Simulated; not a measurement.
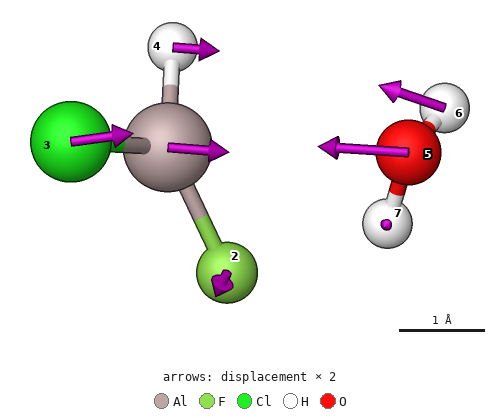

A relaxation of AlH₃OClF. The starting structure is drawn; purple arrows show the displacements, magnified 2 times. The two geometries are superimposed by the best rigid fit.

The picture is a ball-and-stick view, seen from a free direction.

The run was meant to prepare an end point of a later path (reaction) calculation, from a guessed geometry; whether the relaxed structure still is that end point isn't judged here.

These are results of RKS PBE-D4/cc-pVDZ, not measurements.

Input
```yaml
crystal:
  periodic: [false, false, false]
  atoms:
    - { symbol: Al, position_ang: [0.107486, 0.284288, -0.130576] }
    - { symbol: F, position_ang: [0.11984, 0.278098, 1.570604] }
    - { symbol: Cl, position_ang: [1.907956, 0.798377, -1.132868] }
    - { symbol: H, position_ang: [-1.283063, 0.1187, -0.8632] }
    - { symbol: O, position_ang: [0.41398, -2.474548, 0.889524] }
    - { symbol: H, position_ang: [-0.491634, -2.841744, 0.79367] }
    - { symbol: H, position_ang: [0.312435, -1.833772, 1.647045] }
basis:
  gaussian: { orbitals: cc-pVDZ }
hamiltonian:
  xc: pbe
  dispersion: d4
relax:
  f_tol: 0.03
  max_steps: 50
```

Launched with:
```bash
dft run input.yaml --threads 1 --pin off --max-ram 2048MiB --backend cpu --events-out ev --progress --plain --runs-dir out
```

**What did the optimiser do to the structure, and how much energy did it gain?**

O5 moves most after the best rigid fit: 0.56 Å. Largest moves by element: O 0.56 Å, H 0.43 Å, Cl 0.38 Å, Al 0.37 Å, F 0.20 Å. Some distances before and after: Al1–O5 2.957 → 2.042 Å, Al1–F2 1.701 → 1.727 Å, Al1–Cl3 2.124 → 2.148 Å, Al1–H4 1.580 → 1.592 Å. New bonds form, among them: Al1–O5 (2.96 → 2.04 Å). Bond angles that change, for instance: Cl3–Al1–H4 123.5° → 120.0°, H6–O5–H7 102.7° → 105.7°, F2–Al1–Cl3 117.8° → 115.4°. The energy falls by 66.0 kJ/mol in 8 geometry steps. The largest force component goes from 0.91 to 0.027 eV/Å. Cost: 18 s on 1 thread of AMD EPYC 7R43 64-Core Processor (Zen 3), on a shared host, peak memory 0.16 GiB.
